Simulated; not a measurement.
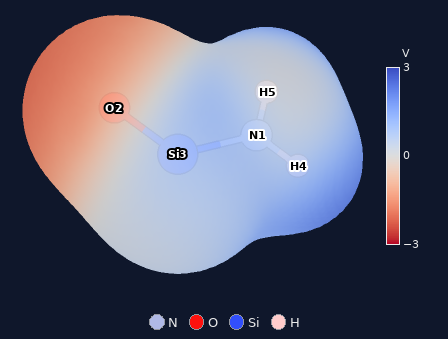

*H2NOSi (SMILES N[Si]=O) (doublet). The electrostatic potential painted on the density surface at 0.001 e/bohr³, seen at a tilt; red is negative and blue positive.*

Geometry: r2SCAN-D4/def2-SVP.

Computed with an electronic-structure code, isolated molecule in a Gaussian basis; Kohn-Sham density functional theory, functional PBE0.

Input

```
crystal:
  periodic: [false, false, false]
  atoms:
    - {symbol: "N", position_ang: [-0.469091, -0.534516, 0.503508]}
    - {symbol: O, position_ang: [2.106117, -0.275703, -0.744165]}
    - {symbol: Si, position_ang: [0.713706, -0.951852, -0.651041]}
    - {symbol: H, position_ang: [-1.379364, -0.978992, 0.561618]}
    - {symbol: H, position_ang: [-0.325386, 0.189995, 1.204004]}
basis:
  gaussian: {orbitals: def2-TZVPD}
magnetization: {spin_polarized: true, initial_magnetization: 1}
hamiltonian: {xc: {name: PBE0}}
output: {forces: true, orbitals: {seedname: orbitals}}
```

Launched as:

```sh
dft run input.yaml --threads 1 --pin off --max-ram 2610MiB --events-out events.jsonl --progress --plain --runs-dir runs
```

Q: Which sites attract a positive test charge, and which a negative one?

A: A positive charge is drawn to the negative regions and a negative charge to the positive ones. The most negative region (about −2.0 V) lies over O2, the most positive (about +2.1 V) over H4. O2 is a likely acceptor of a hydrogen bond.

The run behind this (5 atoms in its input) took 5.7 s (wall time) on one thread of Arm Neoverse V1. The host was shared with other jobs. The program was a development build.
